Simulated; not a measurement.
**Geometry relaxation, with input and output: RaCl2 (part 1 of 2)**

The run: geometry relaxation of RaCl2 (slab, 9 atoms in the cell). Method and program: DFT PBEsol, scalar-relativistic, plane waves, PAW, no spin polarisation.

It belongs to a series of runs on one base structure; here: (1 1 1) slab, atoms relaxed. Figures and captions count atoms from 1; the log counts them from 0 in places.

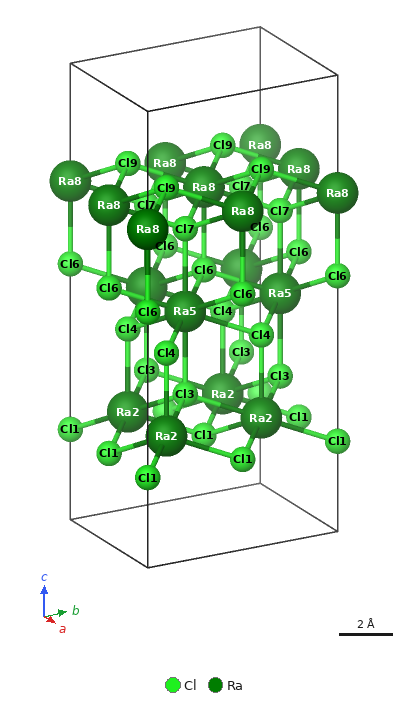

Figure 1. The starting structure (ball-and-stick view of the 2 × 2 repeat of the cell, with the vacuum cut short, seen slightly off an axis; atoms are numbered from 1 in the order of the input).

Input file
```yaml
crystal:
  lattice:
    - [5.2408764448, 0.0, 0.0]
    - [-2.6204382224, 4.5387321393, 0.0]
    - [0.0, 0.0, 25.6978942457]
  atoms:
    - { symbol: Cl, position: [0.0, 0.0, 0.291852707] }
    - { symbol: Ra, position: [0.6666666667, 0.3333333333, 0.3334821656] }
    - { symbol: Cl, position: [0.3333333333, 0.6666666667, 0.3751116242] }
    - { symbol: Cl, position: [0.6666666667, 0.3333333333, 0.4583705414] }
    - { symbol: Ra, position: [0.3333333333, 0.6666666667, 0.5] }
    - { symbol: Cl, position: [0.0, 0.0, 0.5416294586] }
    - { symbol: Cl, position: [0.3333333333, 0.6666666667, 0.6248883758] }
    - { symbol: Ra, position: [0.0, 0.0, 0.6665178344] }
    - { symbol: Cl, position: [0.6666666667, 0.3333333333, 0.708147293] }
basis:
  ecutwfc: 600
  ecutrho_ratio: 5
kpoints:
  mp_grid: { grid: [6, 6, 1] }
hamiltonian:
  xc: pbesol
scf:
  occupations: { method: gaussian, width: 0.05 }
output:
  forces: true
  eigenvalues: true
  write_density: true
  write_potential: true
  elf: true
  volumetric_format: npy
relax:
  adjacent_minimum: "off"
  f_tol: 0.02
  max_steps: 60
efield:
  axis: 3
  dipole_correction: true
  ramp_width: 0.04
```

Hardware: 2 threads of Arm Neoverse V1, 24 GiB of memory available, shared host.

Run as:
```bash
dft run input.yaml --threads 2 --pin off --max-ram 4096MiB --backend cpu --events-out ev --progress --plain --runs-dir out
```

Output
```
Engine: dft, aarch64-unknown-linux-gnu
Pseudopotentials: kind: paw
Pseudopotential: Cl, paw, valence charge 7, recommended cutoff 420 eV (normal), Cl.paw
Pseudopotential: Ra, paw, valence charge 20, recommended cutoff 540 eV (normal), Ra.paw
Functional definition: PBEsol
  exchange = pbesol_x
  correlation = pbesol_c
Crystal: 9 atoms, lattice volume = 611.274 Å³
Basis set: ecut = 600 eV, 20611 PW (Γ), exchange–correlation on 96×96×480 points (8 copies of the dense FFT grid, shifted against one another)
Bands: 62, of which v1, the nominal top of the filled ones, is band 51 counted from 1 (50 counted from 0)
Symmetry: 6 space group operations
k-points: 7 of 36 (time reversal used)
Non-local potential: Cl, projectors of the file, l = 0: 2, l = 1: 2, l = 2: 2
Non-local potential: Ra, projectors of the file, l = 0: 3, l = 1: 3, l = 2: 3, l = 3: 3
PAW form: soft (Blöchl's): semilocal exchange-correlation on the pseudo side does not see the compensation charge
PAW frozen core: Cl, regenerated for the run's functional, and the local potential with it (the file was generated under x = pbe(κ = 0.804, μ = 0.2195149727645171), c = pbe(β = 0.06672455060314922))
PAW frozen core: Ra, regenerated for the run's functional, and the local potential with it (the file was generated under x = pbe(κ = 0.804, μ = 0.2195149727645171), c = pbe(β = 0.06672455060314922))
PAW one-centre angular grid: Cl, 110 points (default); XC on 64 Gauss nodes
PAW one-centre angular grid: Ra, 590 points (default); XC on 64 Gauss nodes
Initial density: superposition of atomic densities (neutral atoms: chi_scale 0, normalization atom)
Initial wavefunctions: pseudopotential atomic-orbital guess
Functional: x = pbesol(κ = 0.804, μ = 0.12345679012345678), c = pbesol(β = 0.046)
SCF iter   1: F=—  HF=-51944.439577 eV  |F-HF|=—  |Δ(HF+E_count)|=         —  Δρ=1.77e-2  dr2=4.68e0  ethr=3.10e-3  p=-0.000 e·Å  D=-3.73e-14 V/Å  ΔV_dip=0.00 eV  dr2_dipole=6.59e-9  V_vac-E_F(+/−)=6.61/6.61 eV  ⟨swp⟩=13.9  Hψ=2566  notcnv=0
efield: sawtooth ramp at fractional position 0.9800 (placed from the atoms, in the widest stretch of the axis that holds none; the zero of the levels goes with the place), width 0.0400; the density the first Hamiltonian is built on has a dipole p = -0.000 e·Å; the dipole correction subtracts the counter field D = -3.73e-14 V/Å, which shifts the + side's vacuum level by +0.00 eV against the − side's; the planar-averaged density in the ramp window peaks in size at 6.9e-8 e/Å³
preconditioner: auto → Resta (q_TF=auto, 2.024 Å⁻¹)  ε∞=2.0  [insulator: Δε(μ)=5.749 eV  Ē_g=12.280 eV  σ=0.050 eV  W_gap=1.00  n_scr=94 (ndim 8)  ℏωp=12.2 eV  f_vac=0.467  D(μ)=0.00/eV (n_scr^D=0)  ε∞_Penn≈2.0  vacuum switching on, ρ_ref=1.1e-2 e/Å³]
SCF iter   2: F=—  HF=-51943.101028 eV  |F-HF|=—  |Δ(HF+E_count)|=    1.34e0  Δρ=7.02e-3  dr2=4.96e-1  ethr=3.10e-3  p=-0.000 e·Å  D=-2.11e-5 V/Å  ΔV_dip=0.00 eV  dr2_dipole=3.48e-9  V_vac-E_F(+/−)=5.38/5.37 eV  ⟨swp⟩=3.1  Hψ=793  notcnv=0  defer=32
SCF iter   3: F=—  HF=-51943.125095 eV  |F-HF|=—  |Δ(HF+E_count)|=   2.41e-2  Δρ=3.07e-3  dr2=8.34e-2  ethr=4.86e-4  p=0.000 e·Å  D=5.50e-8 V/Å  ΔV_dip=-0.00 eV  dr2_dipole=1.28e-11  V_vac-E_F(+/−)=4.83/4.83 eV  ⟨swp⟩=3.1  Hψ=586  notcnv=0  defer=36
SCF iter   4: F=—  HF=-51943.169986 eV  |F-HF|=—  |Δ(HF+E_count)|=   4.49e-2  Δρ=3.93e-4  dr2=1.29e-3  ethr=8.17e-5  p=-0.000 e·Å  D=-3.98e-6 V/Å  ΔV_dip=0.00 eV  dr2_dipole=2.94e-10  V_vac-E_F(+/−)=4.49/4.49 eV  ⟨swp⟩=3.4  Hψ=653  notcnv=0  defer=36
SCF iter   5: F=—  HF=-51943.171545 eV  |F-HF|=—  |Δ(HF+E_count)|=   1.56e-3  Δρ=1.86e-4  dr2=4.73e-4  ethr=1.27e-6  p=0.000 e·Å  D=3.46e-6 V/Å  ΔV_dip=-0.00 eV  dr2_dipole=3.16e-10  V_vac-E_F(+/−)=4.49/4.49 eV  ⟨swp⟩=2.0  Hψ=791  notcnv=0  defer=36
SCF iter   6: F=—  HF=-51943.171508 eV  |F-HF|=—  |Δ(HF+E_count)|=   3.71e-5  Δρ=3.79e-5  dr2=1.35e-5  ethr=4.64e-7  p=-0.000 e·Å  D=-5.45e-7 V/Å  ΔV_dip=0.00 eV  dr2_dipole=8.68e-12  V_vac-E_F(+/−)=4.48/4.48 eV  ⟨swp⟩=2.0  Hψ=755  notcnv=0  defer=36
SCF iter   7: F=-51943.171517 eV  HF=-51943.171516 eV  |F-HF|=4.90e-7  |Δ(HF+E_count)|=   8.34e-6  Δρ=1.21e-5  dr2=1.07e-6  ethr=9.80e-9  p=0.000 e·Å  D=2.32e-7 V/Å  ΔV_dip=-0.00 eV  dr2_dipole=1.47e-12  V_vac-E_F(+/−)=4.48/4.48 eV  ⟨swp⟩=24.9  Hψ=5125  notcnv=0
SCF 1 converged in 7 iterations: F = -51943.171517 eV  dr2 = 1.07e-6
  greatest PAW one-centre occupation: 0.994 electrons in one spin orbital (limit 2), on the Ra atom at site 7 (counted from 0), in its partial waves of l = 2
relax step   1: F+E_penalty+E_count = -51943.17151676 eV  Δ(F+E_penalty+E_count) = +0.000e0 eV  max|allowed force component| = 6.919e-2 eV/Å  Δτ_max = 0.0000 Å  (7 SCF iters, dr2 threshold 1.00e-5 eV, accepted)
Initial density: handed on by an earlier stage of this run
Initial wavefunctions: those handed on with the density
iter 1 solved again at ethr=2.39e-6 eV; its pass at ethr=3.10e-3 eV (dr2=2.44e-3 eV) is discarded
SCF iter   1: F=—  HF=-51943.174255 eV  |F-HF|=—  |Δ(HF+E_count)|=         —  Δρ=5.10e-4  dr2=2.93e-3  ethr=2.39e-6  p=0.000 e·Å  D=2.32e-7 V/Å  ΔV_dip=-0.00 eV  dr2_dipole=1.03e-12  V_vac-E_F(+/−)=4.47/4.47 eV  ⟨swp⟩=3.1  Hψ=1465  notcnv=0  defer=30
efield: sawtooth ramp at fractional position 0.9800 (handed on by an earlier solve), width 0.0400; the density the first Hamiltonian is built on has a dipole p = 0.000 e·Å; the dipole correction subtracts the counter field D = 2.32e-7 V/Å, which shifts the + side's vacuum level by -0.00 eV against the − side's; the planar-averaged density in the ramp window peaks in size at 8.2e-8 e/Å³
preconditioner: auto → Resta (q_TF=auto, 2.024 Å⁻¹)  ε∞=2.1  [insulator: Δε(μ)=5.115 eV  Ē_g=11.824 eV  σ=0.050 eV  W_gap=1.00  n_scr=94 (ndim 8)  ℏωp=12.2 eV  f_vac=0.522  D(μ)=0.00/eV (n_scr^D=0)  ε∞_Penn≈2.1  vacuum switching on, ρ_ref=1.0e-2 e/Å³]
SCF iter   2: F=—  HF=-51943.173868 eV  |F-HF|=—  |Δ(HF+E_count)|=   3.87e-4  Δρ=2.64e-4  dr2=5.32e-4  ethr=2.39e-6  p=0.000 e·Å  D=4.06e-8 V/Å  ΔV_dip=-0.00 eV  dr2_dipole=2.05e-13  V_vac-E_F(+/−)=4.50/4.50 eV  ⟨swp⟩=2.0  Hψ=570  notcnv=0  defer=30
SCF iter   3: F=—  HF=-51943.173912 eV  |F-HF|=—  |Δ(HF+E_count)|=   4.48e-5  Δρ=7.27e-5  dr2=3.72e-5  ethr=5.21e-7  p=0.000 e·Å  D=2.76e-7 V/Å  ΔV_dip=-0.00 eV  dr2_dipole=3.91e-13  V_vac-E_F(+/−)=4.52/4.52 eV  ⟨swp⟩=2.0  Hψ=532  notcnv=0  defer=30
SCF iter   4: F=—  HF=-51943.173946 eV  |F-HF|=—  |Δ(HF+E_count)|=   3.40e-5  Δρ=1.26e-5  dr2=1.31e-6  ethr=3.64e-8  p=0.000 e·Å  D=4.59e-8 V/Å  ΔV_dip=-0.00 eV  dr2_dipole=2.31e-13  V_vac-E_F(+/−)=4.52/4.52 eV  ⟨swp⟩=2.0  Hψ=619  notcnv=0  defer=30
SCF iter   5: F=—  HF=-51943.173948 eV  |F-HF|=—  |Δ(HF+E_count)|=   1.35e-6  Δρ=3.91e-6  dr2=1.67e-7  ethr=1.29e-9  p=0.000 e·Å  D=2.21e-7 V/Å  ΔV_dip=-0.00 eV  dr2_dipole=8.87e-13  V_vac-E_F(+/−)=4.52/4.52 eV  ⟨swp⟩=2.0  Hψ=636  notcnv=0  defer=30
SCF iter   6: F=-51943.173948 eV  HF=-51943.173948 eV  |F-HF|=7.55e-9  |Δ(HF+E_count)|=   4.31e-8  Δρ=1.03e-6  dr2=1.02e-8  ethr=9.80e-11  p=-0.000 e·Å  D=-2.51e-8 V/Å  ΔV_dip=0.00 eV  dr2_dipole=6.34e-14  V_vac-E_F(+/−)=4.52/4.52 eV  ⟨swp⟩=19.7  Hψ=3645  notcnv=0
SCF 2 converged in 6 iterations: F = -51943.173948 eV  dr2 = 1.02e-8
relax step   2: F+E_penalty+E_count = -51943.17394774 eV  Δ(F+E_penalty+E_count) = -2.431e-3 eV  max|allowed force component| = 3.720e-2 eV/Å  Δτ_max = 0.0298 Å  (6 SCF iters, accepted)
SCF iter   1: F=—  HF=-51943.174422 eV  |F-HF|=—  |Δ(HF+E_count)|=         —  Δρ=1.36e-4  dr2=4.63e-4  ethr=2.47e-6  p=-0.000 e·Å  D=-2.51e-8 V/Å  ΔV_dip=0.00 eV  dr2_dipole=2.89e-12  V_vac-E_F(+/−)=4.53/4.53 eV  ⟨swp⟩=3.0  Hψ=1008  notcnv=0  defer=31
efield: sawtooth ramp at fractional position 0.9800 (handed on by an earlier solve), width 0.0400; the density the first Hamiltonian is built on has a dipole p = -0.000 e·Å; the dipole correction subtracts the counter field D = -2.51e-8 V/Å, which shifts the + side's vacuum level by +0.00 eV against the − side's; the planar-averaged density in the ramp window peaks in size at 6.1e-8 e/Å³
preconditioner: auto → Resta (q_TF=auto, 2.024 Å⁻¹)  ε∞=2.1  [insulator: Δε(μ)=5.099 eV  Ē_g=11.824 eV  σ=0.050 eV  W_gap=1.00  n_scr=94 (ndim 8)  ℏωp=12.2 eV  f_vac=0.522  D(μ)=0.00/eV (n_scr^D=0)  ε∞_Penn≈2.1  vacuum switching on, ρ_ref=1.0e-2 e/Å³]
SCF iter   2: F=—  HF=-51943.174310 eV  |F-HF|=—  |Δ(HF+E_count)|=   1.12e-4  Δρ=8.77e-5  dr2=6.03e-5  ethr=4.54e-7  p=0.000 e·Å  D=3.20e-7 V/Å  ΔV_dip=-0.00 eV  dr2_dipole=4.69e-13  V_vac-E_F(+/−)=4.51/4.51 eV  ⟨swp⟩=2.0  Hψ=621  notcnv=0  defer=31
SCF iter   3: F=—  HF=-51943.174342 eV  |F-HF|=—  |Δ(HF+E_count)|=   3.16e-5  Δρ=3.50e-5  dr2=1.01e-5  ethr=5.92e-8  p=0.000 e·Å  D=1.03e-7 V/Å  ΔV_dip=-0.00 eV  dr2_dipole=5.74e-14  V_vac-E_F(+/−)=4.51/4.51 eV  ⟨swp⟩=2.0  Hψ=582  notcnv=0  defer=31
SCF iter   4: F=—  HF=-51943.174344 eV  |F-HF|=—  |Δ(HF+E_count)|=   2.22e-6  Δρ=7.19e-6  dr2=3.91e-7  ethr=9.90e-9  p=0.000 e·Å  D=1.54e-7 V/Å  ΔV_dip=-0.00 eV  dr2_dipole=8.38e-15  V_vac-E_F(+/−)=4.50/4.50 eV  ⟨swp⟩=2.0  Hψ=585  notcnv=0  defer=31
SCF iter   5: F=-51943.174344 eV  HF=-51943.174344 eV  |F-HF|=2.12e-8  |Δ(HF+E_count)|=   3.43e-7  Δρ=1.80e-6  dr2=2.65e-8  ethr=9.80e-11  p=0.000 e·Å  D=1.95e-7 V/Å  ΔV_dip=-0.00 eV  dr2_dipole=2.21e-13  V_vac-E_F(+/−)=4.50/4.50 eV  ⟨swp⟩=19.0  Hψ=3829  notcnv=0
SCF 3 converged in 5 iterations: F = -51943.174344 eV  dr2 = 2.65e-8
relax step   3: F+E_penalty+E_count = -51943.17434410 eV  Δ(F+E_penalty+E_count) = -3.964e-4 eV  max|allowed force component| = 3.548e-3 eV/Å  Δτ_max = 0.0090 Å  (5 SCF iters, accepted)
```

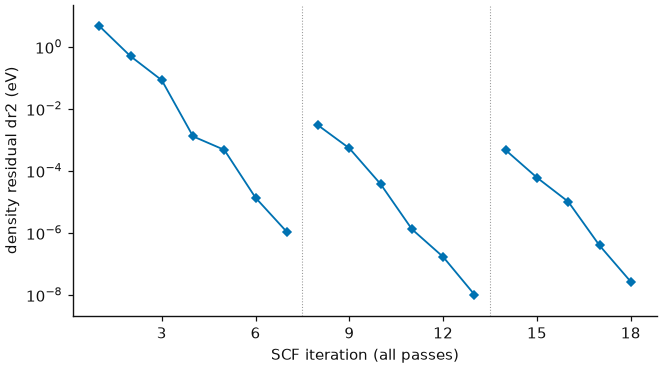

Figure 2. Convergence of the self-consistent field: density residual dr2 against the SCF iteration. The dotted lines part the SCF passes of the relaxation: geometry steps, rejected trials and re-solves on a re-selected basis. The passes take 7, 6 and 5 iterations.

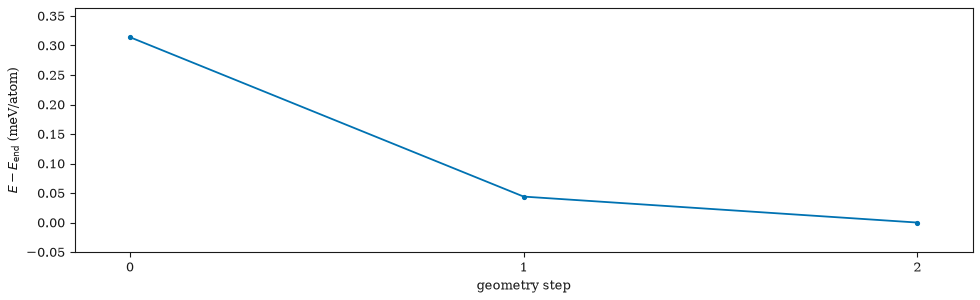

Figure 3. Progress of the relaxation, step by step (the first geometry is step 0 here and step 1 in the log).

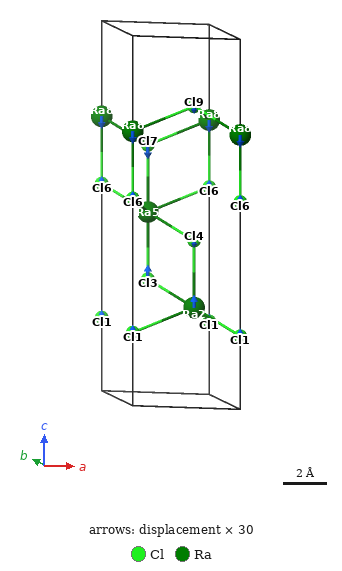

Figure 4. The starting structure with the displacements as blue arrows, magnified 30 times (ball-and-stick view of the cell of the calculation, with the vacuum cut short, seen slightly off an axis). Over 2 geometry steps the energy falls by 0.3 meV per atom. Largest force component: 0.069 eV/Å at the start, 0.0035 eV/Å at the end. The largest moves, 0.023 Å, are those of Cl3 and Cl7. By element the largest moves are Cl 0.023 Å, Ra 0.021 Å. The cell stays as it was. Among the contacts that change: Cl6–Ra8 3.209 → 3.177 Å, Cl3–Ra5 3.209 → 3.186 Å. (Atoms are counted from 1 in the order of the input.)

Cost: the PBEsol relaxation behind this (9 atoms in its input) took 1.7 min of wall time on 2 threads of Arm Neoverse V1. The machine was shared with other jobs. The program was a development build.
